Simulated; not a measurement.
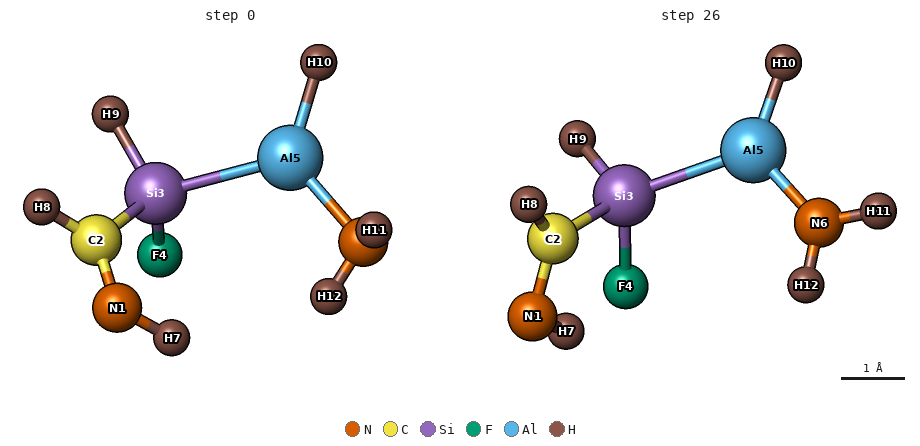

The structure of CH6AlFN2Si before (left) and after (right) a relaxation, at one scale.

The picture is a ball-and-stick view, seen from a free direction.

The run prepares the start of a later molecular dynamics calculation, from a guessed geometry.

All numbers below come from RKS PBE0-D4/STO-3G. Settings: no spin polarisation; force threshold 0.02 eV/Å; at most 40 steps.

Q: What changed between the two?

A: The largest move after the best rigid fit is that of H7, 1.56 Å. By element the largest moves are H 1.56 Å, N 0.94 Å, F 0.81 Å, Si 0.26 Å, Al 0.18 Å, C 0.16 Å. Some distances before and after: Al5–N6 1.892 → 1.721 Å, Al5–H10 1.605 → 1.496 Å, Si3–F4 1.585 → 1.683 Å, Si3–H9 1.538 → 1.455 Å. Among the angles between lasting bonds that change: Al5–N6–H12 105.3° → 126.2°, Al5–N6–H11 106.0° → 125.3°, C2–Si3–F4 110.9° → 92.2°. Among other motions, groups turn about C2–Si3 by about 60°. After 24 accepted moves (26 points after the start) the energy has fallen by 1.290 eV. Largest force component: 3.8 eV/Å at the start, 0.018 eV/Å at the end. The line search rejected the trial steps at points 2, 20 of the run, counted from 0.

Limits of the set-up: STO-3G is a minimal basis, so the numbers are rough.

Time and hardware: the PBE0-D4/STO-3G relaxation behind this (12 atoms in its input) took 84 s of wall time on one thread of Arm Neoverse V2, with a peak memory of 0.17 GiB. Launch command: `dft run input.yaml --threads 1 --pin off --max-ram 2048MiB --backend cpu --events-out ev --progress --plain --runs-dir out`. The host was shared, so the time is rough. The program was a development build.
